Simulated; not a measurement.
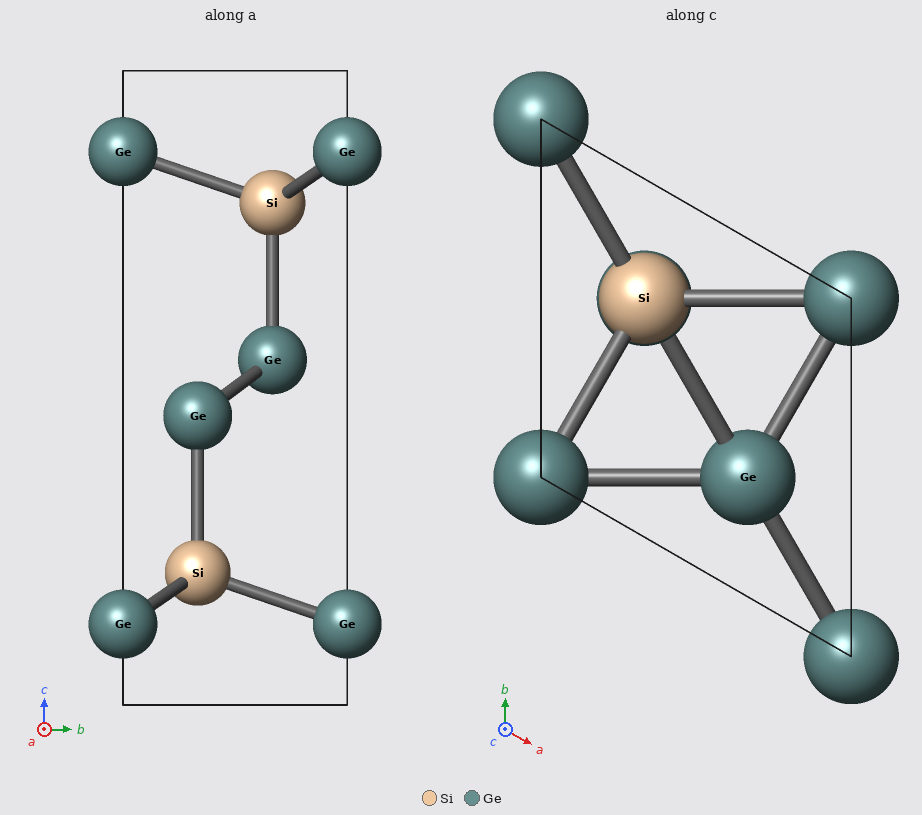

Ball-and-stick representation of a periodic structure, projected along the a axis and along the c axis. The wireframe shows the conventional unit cell.

SiGe$_{2}$, space group P-3m1 (No. 164), a = 4.00 Å, b = 4.00 Å, c = 9.79 Å, α = 90.00°, β = 90.00°, γ = 120.00°.

The numbers come from DFT r2SCAN, scalar-relativistic, plane waves, PAW, using plane-wave cutoff 500 eV, k-grid 12×12×4, Gaussian smearing of 0.02 eV, no spin polarisation.

> Is the electronic structure metallic or gapped?

A semiconductor at this level, with a gap of 0.76 eV on the k-mesh (the true edges may lie between mesh points, so the gap can be somewhat smaller).

The starting point was a structure type filled with these elements by a generator (whether the compound takes this form wasn't checked). Earlier steps of the study, as a rule a relaxation of our own, may have changed the cell and positions, so they can lie some per cent off the listed ones. It went into a calculation with the program.

Run time: the run behind this (6 atoms in its input, 3 SCF iterations) took 13 s on 4 threads of Arm Neoverse V2, with a peak memory of 0.88 GiB. The host was shared, so the time is rough. The program was a development build.
